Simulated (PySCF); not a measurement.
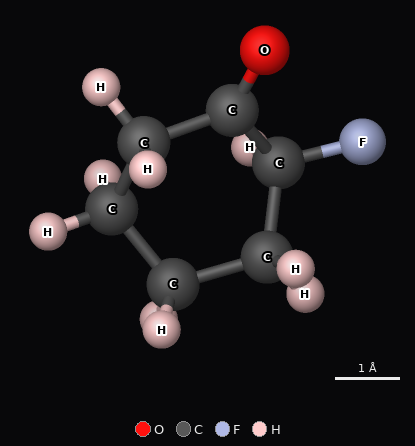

**Figure 1.** The structure as given in the input (ball-and-stick view, seen at a tilt). Bond lengths as drawn: C–C 1.52 to 1.54 Å, C–F 1.36 Å, C–H 1.10 to 1.11 Å and C–O 1.20 Å.

## NMR shielding calculation, with input and output: C$_{6}$H$_{9}$FO

The run: NMR shielding calculation of C$_{6}$H$_{9}$FO. Method and program: GIAO PBE0/pcSseg-1 NMR shielding, non-relativistic, IEF-PCM cyclohexane (PySCF 2.14.0).

The geometry comes from this level: PBE0-D3(BJ)/def2-SVP. Figures and captions count atoms from 1; the log counts them from 0 in places.

What the program printed
```
coarse grid: 14272 points
cycle   1  E = -408.4089616015  dE =  1.120e+00  |g| = 8.828e-01  |ddm| = 3.660e+00
cycle   2  E = -408.0144670596  dE =  3.945e-01  |g| = 1.710e+00  |ddm| = 2.273e+00
cycle   3  E = -408.5509594190  dE = -5.365e-01  |g| = 1.833e-01  |ddm| = 1.711e+00
cycle   4  E = -408.5575097647  dE = -6.550e-03  |g| = 6.939e-02  |ddm| = 1.877e-01
cycle   5  E = -408.5584347702  dE = -9.250e-04  |g| = 1.188e-02  |ddm| = 5.851e-02
cycle   6  E = -408.5584599637  dE = -2.519e-05  |g| = 5.061e-03  |ddm| = 1.225e-02
cycle   7  E = -408.5584644116  dE = -4.448e-06  |g| = 1.073e-03  |ddm| = 4.357e-03
final grid: 138408 points
cycle   8  E = -408.6245704079  dE = -3.533e-05  |g| = 1.409e-02  |ddm| = 3.544e-02
cycle   9  E = -408.6244747663  dE =  9.564e-05  |g| = 2.659e-02  |ddm| = 3.003e-02
cycle  10  E = -408.6246100076  dE = -1.352e-04  |g| = 2.359e-03  |ddm| = 2.040e-02
cycle  11  E = -408.6246111830  dE = -1.175e-06  |g| = 2.845e-04  |ddm| = 1.783e-03
cycle  12  E = -408.6246111966  dE = -1.359e-08  |g| = 1.267e-04  |ddm| = 3.724e-04
cycle  13  E = -408.6246111988  dE = -2.181e-09  |g| = 3.820e-05  |ddm| = 1.112e-04
cycle  14  E = -408.6246111991  dE = -2.356e-10  |g| = 5.485e-06  |ddm| = 3.533e-05
```

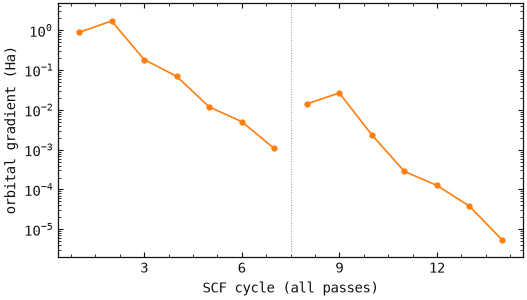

**Figure 2.** Convergence of the self-consistent field: orbital gradient against the SCF cycle. The dotted line marks the change from a coarse to the final integration grid. The first 7 cycles use a coarse grid, the final grid takes over at cycle 8, and the field converges after 14 cycles in all.

```
converged SCF energy = -408.6246111991

GIAO shielding tensors (ppm)
atom      isotropic    diamagn.    paramagn.     s11        s22        s33       span
  0 O     -305.902     395.804    -701.706   -901.144   -403.875    387.314   1288.457
  1 C      -28.947     249.664    -278.611   -112.820    -67.103     93.081    205.901
  2 C      144.909     251.531    -106.622    132.114    138.325    164.288     32.173
  3 C      165.156     247.743     -82.587    156.283    165.634    173.552     17.269
  4 C      164.643     246.120     -81.476    153.359    167.781    172.790     19.432
  5 C      158.420     247.909     -89.489    134.886    164.231    176.144     41.258
  6 C       92.979     247.521    -154.541     56.517     83.293    139.129     82.612
  7 F      406.515     468.646     -62.131    386.635    410.375    422.536     35.900
  8 H       28.930      28.829       0.101     24.424     27.891     34.475     10.052
  9 H       28.935      29.623      -0.688     25.676     27.609     33.519      7.843
 10 H       29.635      30.423      -0.789     25.859     27.728     35.317      9.458
 11 H       29.661      28.956       0.705     24.683     27.627     36.673     11.990
 12 H       29.376      29.135       0.241     24.325     27.907     35.897     11.571
 13 H       29.536      29.389       0.147     24.669     27.966     35.973     11.304
 14 H       29.592      29.981      -0.389     25.589     28.467     34.720      9.130
 15 H       29.119      29.057       0.063     24.331     28.234     34.793     10.462
 16 H       26.334      29.607      -3.273     21.294     27.726     29.981      8.687
```

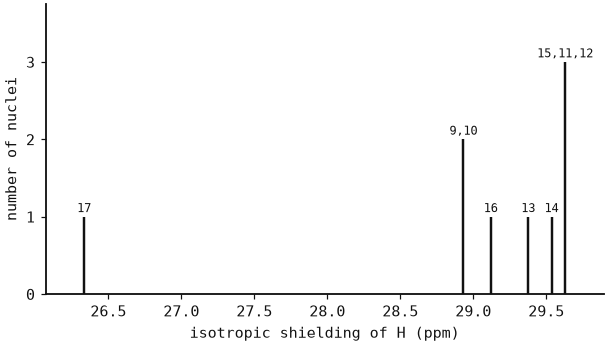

**Figure 3.** Isotropic shieldings of the hydrogen nuclei in this fixed geometry, labelled by atom number; shielding grows to the right, so chemical shift grows to the left. The least shielded is H17 (26.3 ppm), the most shielded H12 (29.7 ppm).

This output came from the following input.

Input file
```
{"job": {"xc": "PBE0", "basis": "pcSseg-1", "solvent": "cyclohexane", "kind": "nmr", "pop": false}, "charge": 0, "multiplicity": 1}
O      1.679553     2.128373     0.490041
C      0.896385     1.271788     0.176551
C     -0.555238     1.264747     0.617246
C     -1.389294     0.216759    -0.106519
C     -0.796822    -1.190451     0.039312
C      0.741195    -1.202588    -0.034365
C      1.299131     0.066422    -0.662834
F      2.654778    -0.004620    -0.772047
H     -0.952370     2.284466     0.497195
H     -0.543851     1.074094     1.706011
H     -1.452112     0.485621    -1.174434
H     -2.425720     0.230699     0.263051
H     -1.222543    -1.841451    -0.739345
H     -1.112549    -1.624585     1.000654
H      1.183703    -1.284623     0.971627
H      1.112554    -2.066614    -0.604334
H      0.876202     0.203991    -1.677721
```

The first line tells a small driver script what to run in PySCF; the rest is the geometry in Å.

Run as:
```bash
OMP_NUM_THREADS=1 python <driver script> task.json out
```

Summary

- outcome: converged
- total energy: −408.624611 hartree
- HOMO: −7.26 eV
- LUMO: −0.62 eV
- dipole moment: 4.95 D
- isotropic shielding, O: −305.9 ppm
- isotropic shielding, C: −28.9 to 165.2 ppm
- isotropic shielding, F: 406.5 ppm
- isotropic shielding, H: 26.3 to 29.7 ppm
- hardware: 1 CPU thread, shared host
- wall time: 24 s
- peak memory: 1 GiB

Hardware used: one thread of Arm Neoverse V1. The machine was shared with other jobs.
